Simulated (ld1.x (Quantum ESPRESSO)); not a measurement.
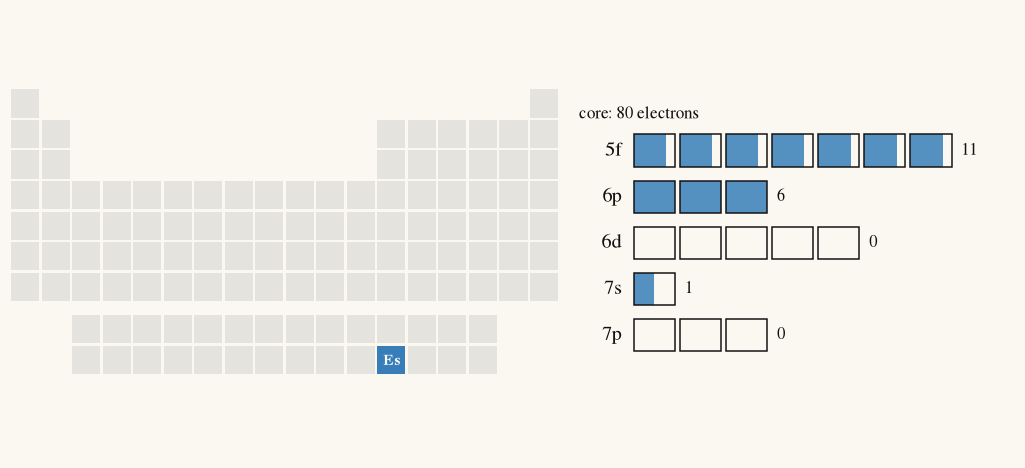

Fig. 1: Left, the place of einsteinium in the periodic table; right, the valence shells of the reference configuration: a box for each of the 2l + 1 orbitals, shaded by the share of the shell that is filled, with the electron count at the right. The shells are those of the unaltered input.

# Pseudopotential generation for Es

System: einsteinium (Es, Z = 99), core [Xe] 4f14 5d10 6s2, reference valence 5f11 6p6 6d0 7s1 7p0 (an ion of charge +1), valence charge 19. (This line and the method describe the unaltered input from which the odd one was made.)
Method: TM potential, LDA (PZ), scalar-relativistic, made with ld1.x (Quantum ESPRESSO) 7.5.

The input:
```
 &input
   title='Es', zed=99., rel=1, dft='PZ', iswitch=3, beta=0.95,
   config='[Rn] 5f11 6d0 7s1 7p0',
   nld=4, rlderiv=2.95, eminld=-4.0, emaxld=5.0, deld=0.02
 /
 &inputp
   pseudotype=2, tm=.true., lloc=1,
   nlcc=.false.,
   file_pseudopw='Es.UPF', file_wfcaegen='ae.wfc', file_wfcncgen='nc.wfc', file_beta='beta', file_chi='chi'
 /
4
7S  1  0   1.00   0.00  2.70  2.70  0.0
6D  3  2   0.00   0.00  2.35  2.35  0.0
5F  4  3  11.00   0.00  1.35  1.35  0.0
6P  2  1   6.00   0.00  2.40  2.40  0.0
 &test
   configts(1)='5f11 6p6 6d0 7s1 7p0'
 /
```

Command:
```bash
ld1.x < Es.in > Es.out
```

The program's output:
```
     Program LD1 v.7.5
     --------------------------- All-electron run ----------------------------

     Es
     scalar relativistic calculation

     atomic number is 99.00
     dft =PZ   lsd =0 sic =0 latt =0  beta=0.95 tr2=1.0E-14
     Exchange-correlation= PZ
                           (   1   1   0   0   0   0   0)
     mesh =1297 r(mesh) =  99.97100 a.u. xmin = -7.00 dx = 0.01250
     1 Ry =  13.60569312 eV, c = 137.03599908

     n l     nl                  e(Ry)          e(Ha)          e(eV)
     1 0     1S 1( 2.00)    -10236.9720     -5118.4860   -139281.0998
     2 0     2S 1( 2.00)     -1970.3359      -985.1679    -26807.7851
     2 1     2P 1( 6.00)     -1587.8056      -793.9028    -21603.1964
     3 0     3S 1( 2.00)      -509.1411      -254.5705     -6927.2171
     3 1     3P 1( 6.00)      -404.8892      -202.4446     -5508.7977
     4 0     4S 1( 2.00)      -135.3484       -67.6742     -1841.5087
     4 1     4P 1( 6.00)      -101.4459       -50.7229     -1380.2414
     3 2     3D 1(10.00)      -325.2405      -162.6202     -4425.1222
     5 0     5S 1( 2.00)       -31.3606       -15.6803      -426.6828
     5 1     5P 1( 6.00)       -20.4968       -10.2484      -278.8726
     4 2     4D 1(10.00)       -71.1355       -35.5678      -967.8484
     6 0     6S 1( 2.00)        -4.7993        -2.3996       -65.2975
     5 2     5D 1(10.00)       -10.1637        -5.0818      -138.2838
     4 3     4F 1(14.00)       -40.2608       -20.1304      -547.7755
     6 1     6P 1( 6.00)        -2.3207        -1.1604       -31.5752
     5 3     5F 1(11.00)        -0.8449        -0.4224       -11.4954
     6 2     6D 1( 0.00)        -0.4878        -0.2439        -6.6375
     7 0     7S 1( 1.00)        -0.7188        -0.3594        -9.7793
     7 1     7P 1( 0.00)        -0.3864        -0.1932        -5.2566

     final scf error:  8.5E-15 reached in  12 iterations

     Etot =  -67628.770444 Ry,  -33814.385222 Ha, -920136.296947 eV

     Ekin =   82592.871792 Ry,   41296.435896 Ha, 1123733.267753 eV
     Encl = -174029.480763 Ry,  -87014.740381 Ha,-2367791.709611 eV
     Eh   =   24856.238974 Ry,   12428.119487 Ha,  338186.359669 eV
     Exc  =   -1048.400447 Ry,    -524.200224 Ha,  -14264.214757 eV

     normalization and overlap integrals

     s(1S/1S) =  1.000000  <r> =   0.0122  <r2> =    0.0002  r(max) =   0.0070
     s(2S/2S) =  1.000000  <r> =   0.0511  <r2> =    0.0031  r(max) =   0.0431
     s(2P/2P) =  1.000000  <r> =   0.0487  <r2> =    0.0029  r(max) =   0.0375
     s(3S/3S) =  1.000000  <r> =   0.1321  <r2> =    0.0200  r(max) =   0.1215
     s(3P/3P) =  1.000000  <r> =   0.1382  <r2> =    0.0222  r(max) =   0.1278
     s(4S/4S) =  1.000000  <r> =   0.2839  <r2> =    0.0910  r(max) =   0.2705
     s(4P/4P) =  1.000000  <r> =   0.3095  <r2> =    0.1087  r(max) =   0.2952
     s(3D/3D) =  1.000000  <r> =   0.1262  <r2> =    0.0186  r(max) =   0.1046
     s(5S/5S) =  1.000000  <r> =   0.5768  <r2> =    0.3719  r(max) =   0.5515
     s(5P/5P) =  1.000000  <r> =   0.6547  <r2> =    0.4812  r(max) =   0.6172
     s(4D/4D) =  1.000000  <r> =   0.3199  <r2> =    0.1176  r(max) =   0.2952
     s(6S/6S) =  1.000000  <r> =   1.2745  <r2> =    1.8173  r(max) =   1.1530
     s(5D/5D) =  1.000000  <r> =   0.7579  <r2> =    0.6525  r(max) =   0.6907
     s(4F/4F) =  1.000000  <r> =   0.3101  <r2> =    0.1118  r(max) =   0.2541
     s(6P/6P) =  1.000000  <r> =   1.6303  <r2> =    3.0047  r(max) =   1.4260
     s(5F/5F) =  1.000000  <r> =   1.1545  <r2> =    1.6695  r(max) =   0.8436
     s(6D/6D) =  1.000000  <r> =   2.9984  <r2> =   10.6781  r(max) =   2.2364
     s(7S/7S) =  1.000000  <r> =   3.4897  <r2> =   13.6698  r(max) =   3.0189
     s(7P/7P) =  1.000000  <r> =   4.8604  <r2> =   26.5338  r(max) =   4.2308

     ------------------------ End of All-electron run ------------------------

     --------------------- Generating NC pseudopotential ---------------------

      Generating local pot.: lloc=1, matching radius rcloc =   2.4000

      Wfc   7S  rcut= 2.732  Using Troullier-Martins method

      Wfc   6D  rcut= 2.351  Using Troullier-Martins method

      Wfc   5F  rcut= 1.356  Using Troullier-Martins method

     ------------------- End of pseudopotential generation -------------------

     --------------------------- All-electron run ----------------------------

     Es
     scalar relativistic calculation

     atomic number is 99.00
     dft =PZ   lsd =0 sic =0 latt =0  beta=0.95 tr2=1.0E-14
     Exchange-correlation= PZ
                           (   1   1   0   0   0   0   0)
     mesh =1297 r(mesh) =  99.97100 a.u. xmin = -7.00 dx = 0.01250
     1 Ry =  13.60569312 eV, c = 137.03599908

     n l     nl                  e(Ry)          e(Ha)          e(eV)
     1 0     1S 1( 2.00)    -10236.9720     -5118.4860   -139281.0998
     2 0     2S 1( 2.00)     -1970.3359      -985.1679    -26807.7851
     2 1     2P 1( 6.00)     -1587.8056      -793.9028    -21603.1964
     3 0     3S 1( 2.00)      -509.1411      -254.5705     -6927.2171
     3 1     3P 1( 6.00)      -404.8892      -202.4446     -5508.7977
     4 0     4S 1( 2.00)      -135.3484       -67.6742     -1841.5087
     4 1     4P 1( 6.00)      -101.4459       -50.7229     -1380.2414
     3 2     3D 1(10.00)      -325.2405      -162.6202     -4425.1222
     5 0     5S 1( 2.00)       -31.3606       -15.6803      -426.6828
     5 1     5P 1( 6.00)       -20.4968       -10.2484      -278.8726
     4 2     4D 1(10.00)       -71.1355       -35.5678      -967.8484
     6 0     6S 1( 2.00)        -4.7993        -2.3996       -65.2975
     5 2     5D 1(10.00)       -10.1637        -5.0818      -138.2838
     4 3     4F 1(14.00)       -40.2608       -20.1304      -547.7755
     6 1     6P 1( 6.00)        -2.3207        -1.1604       -31.5752
     5 3     5F 1(11.00)        -0.8449        -0.4224       -11.4954
     6 2     6D 1( 0.00)        -0.4878        -0.2439        -6.6375
     7 0     7S 1( 1.00)        -0.7188        -0.3594        -9.7793
     7 1     7P 1( 0.00)        -0.3864        -0.1932        -5.2566

     final scf error:  8.5E-15 reached in  12 iterations

     Etot =  -67628.770444 Ry,  -33814.385222 Ha, -920136.296947 eV

     Ekin =   82592.871792 Ry,   41296.435896 Ha, 1123733.267753 eV
     Encl = -174029.480763 Ry,  -87014.740381 Ha,-2367791.709611 eV
     Eh   =   24856.238974 Ry,   12428.119487 Ha,  338186.359669 eV
     Exc  =   -1048.400447 Ry,    -524.200224 Ha,  -14264.214757 eV

     normalization and overlap integrals

     s(1S/1S) =  1.000000  <r> =   0.0122  <r2> =    0.0002  r(max) =   0.0070
     s(2S/2S) =  1.000000  <r> =   0.0511  <r2> =    0.0031  r(max) =   0.0431
     s(2P/2P) =  1.000000  <r> =   0.0487  <r2> =    0.0029  r(max) =   0.0375
     s(3S/3S) =  1.000000  <r> =   0.1321  <r2> =    0.0200  r(max) =   0.1215
     s(3P/3P) =  1.000000  <r> =   0.1382  <r2> =    0.0222  r(max) =   0.1278
     s(4S/4S) =  1.000000  <r> =   0.2839  <r2> =    0.0910  r(max) =   0.2705
     s(4P/4P) =  1.000000  <r> =   0.3095  <r2> =    0.1087  r(max) =   0.2952
     s(3D/3D) =  1.000000  <r> =   0.1262  <r2> =    0.0186  r(max) =   0.1046
     s(5S/5S) =  1.000000  <r> =   0.5768  <r2> =    0.3719  r(max) =   0.5515
     s(5P/5P) =  1.000000  <r> =   0.6547  <r2> =    0.4812  r(max) =   0.6172
     s(4D/4D) =  1.000000  <r> =   0.3199  <r2> =    0.1176  r(max) =   0.2952
     s(6S/6S) =  1.000000  <r> =   1.2745  <r2> =    1.8173  r(max) =   1.1530
     s(5D/5D) =  1.000000  <r> =   0.7579  <r2> =    0.6525  r(max) =   0.6907
     s(4F/4F) =  1.000000  <r> =   0.3101  <r2> =    0.1118  r(max) =   0.2541
     s(6P/6P) =  1.000000  <r> =   1.6303  <r2> =    3.0047  r(max) =   1.4260
     s(5F/5F) =  1.000000  <r> =   1.1545  <r2> =    1.6695  r(max) =   0.8436
     s(6D/6D) =  1.000000  <r> =   2.9984  <r2> =   10.6781  r(max) =   2.2364
     s(7S/7S) =  1.000000  <r> =   3.4897  <r2> =   13.6698  r(max) =   3.0189
     s(7P/7P) =  1.000000  <r> =   4.8604  <r2> =   26.5338  r(max) =   4.2308

     ------------------------ End of All-electron run ------------------------

     Computing logarithmic derivative in   2.96284

       Warning: n=4, l=3 expected 0 nodes, found 1
       Setting wfc to zero for this iteration
       (This warning will only be printed once per wavefunction)

       Warning: n=3, l=1 expected 1 nodes, found 0
       Setting wfc to zero for this iteration
       (This warning will only be printed once per wavefunction)

     Computing logarithmic derivative in   2.96284
     Computing the partial wave expansion
     R is outside the sphere for l=    0 j= 0.00
       no projector for channel:   1
     R is outside the sphere for l=    2 j= 0.00
     R is outside the sphere for l=    3 j= 0.00

     ---------------------- Testing the pseudopotential ----------------------

     Es
     scalar relativistic calculation

     atomic number is 99.00   valence charge is 19.00
     dft =PZ   lsd =0 sic =0 latt =0  beta=0.95 tr2=1.0E-14
     mesh =1297 r(mesh) =  99.97100 xmin = -7.00 dx = 0.01250

     n l     nl             e AE (Ry)        e PS (Ry)    De AE-PS (Ry)
     4 3     5F   1(11.00)       -0.84490       -0.84488       -0.00001
     2 1     6P   1( 6.00)       -2.32074       -2.32074        0.00000
     3 2     6D   1( 0.00)       -0.48784       -0.48784       -0.00000
     1 0     7S   1( 1.00)       -0.71876       -0.71876        0.00000
     3 1     7P   1( 0.00)       -0.38636       -0.38636        0.00000

     eps = 4.6E-17  iter = 13

     Etot =  -67628.770444 Ry,  -33814.385222 Ha, -920136.296947 eV
     Etotps =  -226.105276 Ry,    -113.052638 Ha,   -3076.319000 eV

     Ekin =     201.909681 Ry,     100.954841 Ha,    2747.121163 eV
     Encl =    -476.660950 Ry,    -238.330475 Ha,   -6485.302603 eV
     Ehrt =     209.463167 Ry,     104.731584 Ha,    2849.891576 eV
     Ecxc =     -23.322800 Ry,     -11.661400 Ha,    -317.322861 eV
     Epseu=    -137.494375 Ry,     -68.747188 Ha,   -1870.706275 eV

     ---------------------- End of pseudopotential test ----------------------
```

What the run reported:

- outcome: generated; ld1.x warns of wrong node counts
- hardware: 1 CPU thread, shared host
- wall time: 0.66 s

What is odd here:

The input is odd on purpose: mixing beta=0.95. The program ran to the end. The all-electron atom is untouched: its total energy equals that from the unaltered input (−67628.7705 Ry). The pseudo-atom's energy and levels in the reference configuration are also those from the unaltered input, so the oddity leaves no trace there. The pseudo-atom meets the occupied all-electron levels that the test lists within 0.00001 Ry. No test for ghost states or cutoffs was run on this potential, so its soundness isn't shown. ld1.x warns that it found 1 node in place of 0 for 5f and 0 nodes in place of 1 for the p state with pseudo n = 3. It picks states by counting nodes, so it can end on another state than the one meant. In the reference test the levels of these shells still match within 0.00001 Ry.
